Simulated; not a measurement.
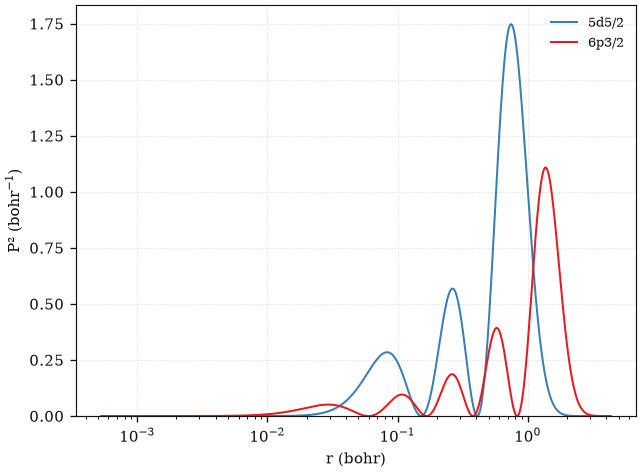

The americium ion Am¹²⁺; electrons: [Xe] 4f14 5d10 6s2 6p3 (6p1/2: 2, 6p3/2: 1). Computed with the in-house radial solver: Dirac Kohn-Sham, PBE, spin-unpolarised, spherical densities, finite nucleus.

The plot shows the radial probability densities P² (large components) of 6p3/2 and 5d5/2.

Q: What does the plot show?

Answer: 5d5/2: outer maximum at 0.745 bohr, ⟨r⟩ = 0.801 bohr, 2 nodes, eigenvalue −305.3 eV; 6p3/2: outer maximum at 1.37 bohr, ⟨r⟩ = 1.41 bohr, 4 nodes, eigenvalue −182.0 eV.

Timing: the run behind this took 0.2 s of wall time on one thread (processor not recorded).
